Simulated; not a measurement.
# C2H5OSb: harmonic frequencies at the relaxed geometry in Python

A script is to give harmonic frequencies at the relaxed geometry; the system is C2H5OSb. SMILES: [CH3][Sb]1[CH2][O]1.

Program: the Python package of the program. Level of theory: CAM-B3LYP/def2-SVP. These are calculated values, not measurements.

**1. The system**

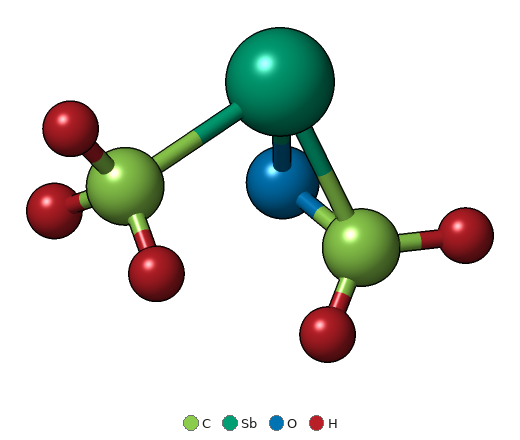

The structure that the script starts from, seen from a chosen angle (carbon green, antimony teal, oxygen blue, hydrogen red).

Input file c2h5osb.xyz:

```xyz
9

C    -0.56260    1.14440   -0.68430
Sb    1.16730    0.70880    0.43570
C     0.45280   -1.25390    0.85390
O     1.26070   -1.21720   -0.31700
H    -0.56550    0.68240   -1.70320
H    -0.67080    2.30340   -0.84190
H    -1.48270    0.84480   -0.14140
H    -0.55040   -1.45540    0.69100
H     1.03980   -1.80360    1.69000
```

**2. The script**

freq_c2h5osb.py reads:

```python
from dataclasses import dataclass

import dft as az
from ase import Atoms
from ase.thermochemistry import IdealGasThermo
import numpy as np


@dataclass(frozen=True)
class Settings:
    basis: str = "def2-SVP"
    functional: str = "CAM-B3LYP"


opts = Settings()


def main() -> None:
    c2h5osb = az.Crystal.molecule_from_extxyz("c2h5osb.xyz")

    setup = (
        c2h5osb.calculation()
        .basis(gaussian=opts.basis)
        .functional(opts.functional)
    )
    symbols = [site.symbol for site in c2h5osb.cartesian_sites]
    start = np.array([site.position_ang for site in c2h5osb.cartesian_sites], dtype=float)
    def progress(event):
        if event["event"] == "relax_step":
            row = event["data"]
            print(f"step {row['step']:3d}  E = {row['lagrangian_ev']:.6f} eV  max force {row['allowed_force_max_ev_ang']:.4f} eV/A")


    summary = setup.relax(force_tolerance=0.003, max_steps=100).session().plan().execute(on_event=progress).report
    end = np.array(summary["positions_ang"])

    print("final positions (A) and the move of each atom")
    for symbol, xyz, old in zip(symbols, end, start):
        print(f"{symbol:2s} {xyz[0]:10.5f} {xyz[1]:10.5f} {xyz[2]:10.5f}   {np.linalg.norm(xyz - old):7.4f}")

    minimum = az.Crystal.molecule()
    for symbol, xyz in zip(symbols, end):
        minimum = minimum.atom(symbol, xyz.tolist())
    vibrating = (
        minimum.calculation()
        .basis(gaussian=opts.basis)
        .functional(opts.functional)
        .phonons(temperatures=(200, 600, 100))
    )
    vib = vibrating.run(threads=1, pin="off").report["vibrations"]
    sums = vib["harmonic_sums"]
    modes = [m["omega_inv_cm"] for m in sums["modes_at_gamma"] if m["rigid_motion"] == "no"]
    for number, w in enumerate(modes, start=1):
        print(f"mode {number:2d} {w:9.1f} 1/cm {w / 8065.544 * 1000:8.2f} meV")
    print("imaginary modes:", sum(w < 0 for w in modes), " zero-point energy:", round(sums["zero_point_energy_ev"], 4), "eV")
    gas = IdealGasThermo(vib_energies=[w / 8065.544 for w in modes if w > 0], geometry="linear" if len(modes) == 3 * len(symbols) - 5 else "nonlinear",
                         atoms=Atoms(symbols, positions=end), symmetrynumber=1, spin=0.0)
    print(f"H(298 K) - E = {gas.get_enthalpy(298.15, verbose=False):.4f} eV")
    print(f"S(298 K, 1 bar) = {96485.33 * gas.get_entropy(298.15, 1e5, verbose=False):.1f} J/(mol K) with symmetry number 1")


if __name__ == "__main__":
    main()
```

**3. Launch**

Run with:

```console
python freq_c2h5osb.py
```

The program printed:

```text
step   1  E = -10732.799428 eV  max force 4.9314 eV/A
step   2  E = -10733.100732 eV  max force 1.1586 eV/A
step   3  E = -10733.158367 eV  max force 0.5419 eV/A
step   4  E = -10733.186908 eV  max force 0.1449 eV/A
step   5  E = -10733.189976 eV  max force 0.0513 eV/A
step   6  E = -10733.192676 eV  max force 0.0785 eV/A
step   7  E = -10733.195128 eV  max force 0.1206 eV/A
step   8  E = -10733.181368 eV  max force 0.6365 eV/A
step   9  E = -10733.198548 eV  max force 0.0618 eV/A
step  10  E = -10733.200754 eV  max force 0.0701 eV/A
step  11  E = -10733.200769 eV  max force 0.2060 eV/A
step  12  E = -10733.202821 eV  max force 0.0822 eV/A
step  13  E = -10733.202883 eV  max force 0.0682 eV/A
step  14  E = -10733.203409 eV  max force 0.0577 eV/A
step  15  E = -10733.203734 eV  max force 0.0494 eV/A
step  16  E = -10733.204069 eV  max force 0.0095 eV/A
step  17  E = -10733.204129 eV  max force 0.0072 eV/A
step  18  E = -10733.204179 eV  max force 0.0049 eV/A
step  19  E = -10733.204195 eV  max force 0.0032 eV/A
step  20  E = -10733.204197 eV  max force 0.0021 eV/A
final positions (A) and the move of each atom
C    -0.65434    1.22753   -0.64447    0.1301
Sb    1.03070    0.77102    0.64330    0.2562
C     0.57162   -1.33790    0.76250    0.1718
O     1.41739   -1.05614   -0.27156    0.2293
H    -0.76004    0.37895   -1.33453    0.5156
H    -0.46605    2.14184   -1.22357    0.4623
H    -1.57997    1.34950   -0.06448    0.5197
H    -0.46056   -1.62355    0.50120    0.2690
H     0.98985   -1.89756    1.61441    0.1305
mode  1     105.3 1/cm    13.05 meV
mode  2     180.3 1/cm    22.35 meV
mode  3     221.8 1/cm    27.50 meV
mode  4     442.5 1/cm    54.86 meV
mode  5     521.1 1/cm    64.61 meV
mode  6     562.7 1/cm    69.77 meV
mode  7     718.7 1/cm    89.11 meV
mode  8     745.6 1/cm    92.44 meV
mode  9     797.3 1/cm    98.86 meV
mode 10    1032.1 1/cm   127.96 meV
mode 11    1167.1 1/cm   144.70 meV
mode 12    1176.0 1/cm   145.81 meV
mode 13    1228.7 1/cm   152.34 meV
mode 14    1438.1 1/cm   178.30 meV
mode 15    1446.4 1/cm   179.33 meV
mode 16    1497.8 1/cm   185.70 meV
mode 17    3049.1 1/cm   378.04 meV
mode 18    3064.5 1/cm   379.95 meV
mode 19    3142.3 1/cm   389.59 meV
mode 20    3174.8 1/cm   393.63 meV
mode 21    3182.5 1/cm   394.58 meV
imaginary modes: 0  zero-point energy: 1.7913 eV
H(298 K) - E = 1.9726 eV
S(298 K, 1 bar) = 325.4 J/(mol K) with symmetry number 1
```

Wall time 3.9 min (1 thread of Intel Xeon 6975P-C (Granite Rapids), shared host); peak memory 0.36 GiB.

Lines on the test bed's own set-up are left out of the output.

**4. The runs side by side**

One row for each of the 2 runs:

| run | kind of run | energy from run 1 (eV) | SCF cycles in all | CPU time (s) |
| --- | --- | --- | --- | --- |
| 1 | relaxation | 0.0000 | 162 | 88 |
| 2 | phonons | 0.0000 | 341 | 140 |

**5. Path of the relaxation of run 1**

Relaxation path:

| step | E - E(step 1) (eV) | largest force component (eV/Å) |
| --- | --- | --- |
| 1 | 0.0000 | 4.9314 |
| 2 | -0.3013 | 1.1586 |
| 3 | -0.3589 | 0.5419 |
| 4 | -0.3875 | 0.1449 |
| 5 | -0.3905 | 0.0513 |
| 6 | -0.3932 | 0.0785 |
| 7 | -0.3957 | 0.1206 |
| 8 | -0.3819 | 0.6365 |
| 9 | -0.3991 | 0.0618 |
| 10 | -0.4013 | 0.0701 |
| 11 | -0.4013 | 0.2060 |
| 12 | -0.4034 | 0.0822 |
| 13 | -0.4035 | 0.0682 |
| 14 | -0.4040 | 0.0577 |
| 15 | -0.4043 | 0.0494 |
| 16 | -0.4046 | 0.0095 |
| 17 | -0.4047 | 0.0072 |
| 18 | -0.4048 | 0.0049 |
| 19 | -0.4048 | 0.0032 |
| 20 | -0.4048 | 0.0021 |

Step 1 is the start. Step 8 was tried and not accepted.

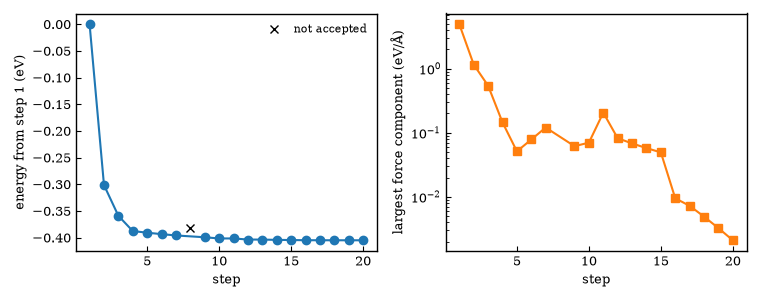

Energy and largest force along the relaxation.

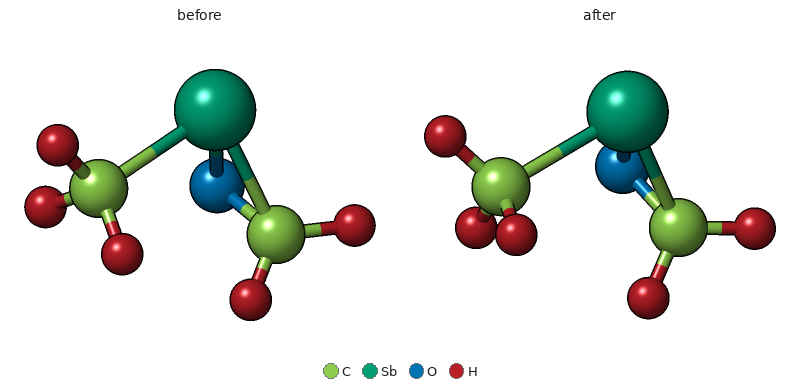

Before and after, at one scale.

Before: Bond lengths: C1–Sb2 2.106 Å, Sb2–C3 2.130 Å, Sb2–O4 2.070 Å, C3–O4 1.423 Å, C1–H5 1.119 Å, C1–H6 1.175 Å, C1–H7 1.110 Å, C3–H8 1.036 Å, C3–H9 1.160 Å. Angles (14 of 16 angles, heavy atoms first): C1–Sb2–C3 91.1°, C1–Sb2–O4 92.1°, C3–Sb2–O4 39.6°, Sb2–C3–O4 67.9°, Sb2–O4–C3 72.5°, Sb2–C1–H5 113.6°, Sb2–C1–H6 110.6°, Sb2–C1–H7 111.4°, Sb2–C3–H8 118.2°, Sb2–C3–H9 114.1°, O4–C3–H8 115.2°, O4–C3–H9 108.5°, H5–C1–H6 106.6°, H5–C1–H7 109.4°.

After: Bond lengths: C1–Sb2 2.169 Å, Sb2–C3 2.162 Å, Sb2–O4 2.080 Å, C3–O4 1.365 Å, C1–H5 1.099 Å, C1–H6 1.099 Å, C1–H7 1.099 Å, C3–H8 1.102 Å, C3–H9 1.102 Å. Angles (14 of 16 angles, heavy atoms first): C1–Sb2–C3 94.2°, C1–Sb2–O4 93.9°, C3–Sb2–O4 37.5°, Sb2–C3–O4 68.0°, Sb2–O4–C3 74.5°, Sb2–C1–H5 106.6°, Sb2–C1–H6 110.8°, Sb2–C1–H7 111.4°, Sb2–C3–H8 116.0°, Sb2–C3–H9 117.2°, O4–C3–H8 117.0°, O4–C3–H9 117.1°, H5–C1–H6 109.2°, H5–C1–H7 109.6°.

**6. Vibrations**

Frequencies (cm⁻¹; negative: imaginary): 105, 180, 222, 442, 521, 563, 719, 746, 797, 1032, 1167, 1176, 1229, 1438, 1446, 1498, 3049, 3065, 3142, 3175, 3183.

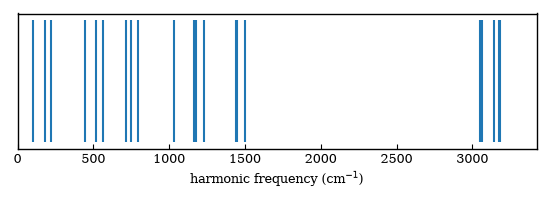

The harmonic frequencies as lines of equal height (no intensities).

**7. Outcome**

| quantity | value |
| --- | --- |
| runs compared | 2 |
| moves of the relaxation of run 1 | 18 |
| energy gained in run 1 | 0.405 eV |
| last largest force component of run 1 | 0.0021 eV/Å |
| highest frequency | 3183 cm⁻¹ |
| imaginary modes | 0 |
| zero-point energy | 1.791 eV |

**Reading.** Run 1: The relaxation took 18 moves; the largest shift is 0.520 Å, of atom 7 (H). All frequencies are real, so the geometry is a minimum. The values are harmonic; measured fundamentals also hold anharmonic shifts, mostly downward for stretches. Notes:
- The frequencies are harmonic and unscaled, in a modest basis. The result belongs to the one conformer reached from this start, and soft torsions count as harmonic oscillators.
- def2 sets replace the cores of elements past krypton by effective core potentials.
- The entropy takes a symmetry number of 1; a symmetric molecule's is lower by R ln(sigma).
